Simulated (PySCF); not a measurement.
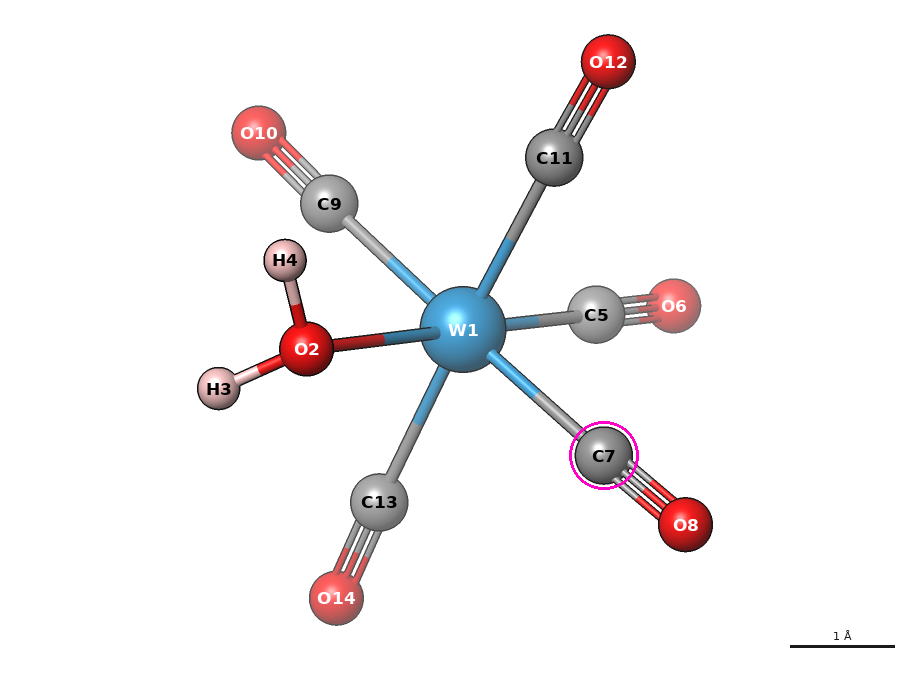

Orthographic view. Atoms fade into the background with distance from the viewer. Charge 0, singlet. The computed structure is the end point of a PBE0-D3(BJ)/def2-SVP optimisation. No frequency run is at hand to confirm it as a minimum.

### Name the neighbours of the circled atom.

The circled atom is C7; it is bonded to W1, O8.

### Which atom is farthest from the viewer?

O6, 2.5 Å behind the mean position.

### Of W1 and O2, which is nearer the viewer?

O2; the bond to W1 points away from the viewer, so it looks shorter than its 2.35 Å.

### What is the shortest path along bonds from the circled atom to O12?

C7–W1–C11–O12, 3 bonds; through space the two are 3.80 Å apart.

Run time: the PBE0-D3(BJ)/def2-SVP geometry optimisation behind this (14 atoms in its input) needed 8.5 min of wall time on one thread of AMD EPYC, with a peak memory of 0.91 GiB. The host was shared with other jobs, which can slow a run.
